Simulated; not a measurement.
# States layer by layer in ZrSi₂N₄ monolayer

The density of states of ZrSi₂N₄ monolayer, projected onto the atoms of each layer (PBE-D3(BJ), 60 × 60 k-points in the plane). Symbols along the top name the layers, the dashed line is the valence edge. The brightest or darkest 1 % of values share one colour.

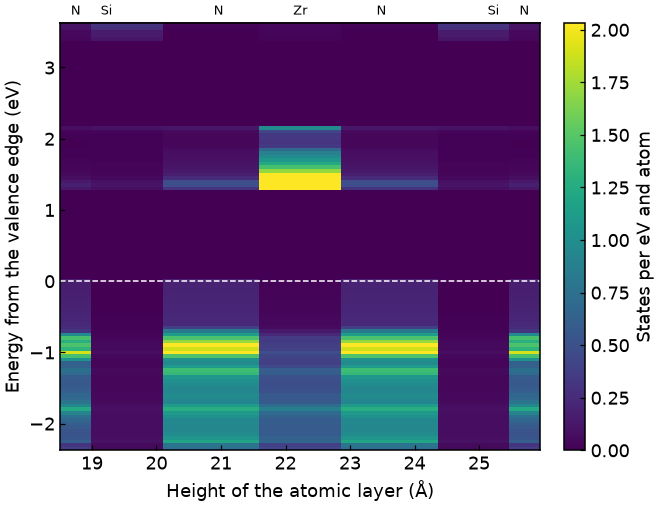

On this mesh of k-points the gap is 1.28 eV, and no layer has states in it. In the top 1 eV of the valence band the N layers at 21.0 and 23.5 Å have the most states per atom (0.69 per eV), in the lowest 1 eV of the conduction band the Zr layer at 22.2 Å (1.47). Whether such a sheet can be made isn't tested here.

Unless a measurement is named, the values are calculated.

Measured cost: 3 min on 4 threads of Intel Xeon Platinum 8259CL at 2.50GHz (Skylake/Cascade Lake), shared host (SCF, bands and DOS, PBE-D3(BJ), ZrSi2N4, 7 atoms, k-mesh 60×60×1, cutoff 420 eV).
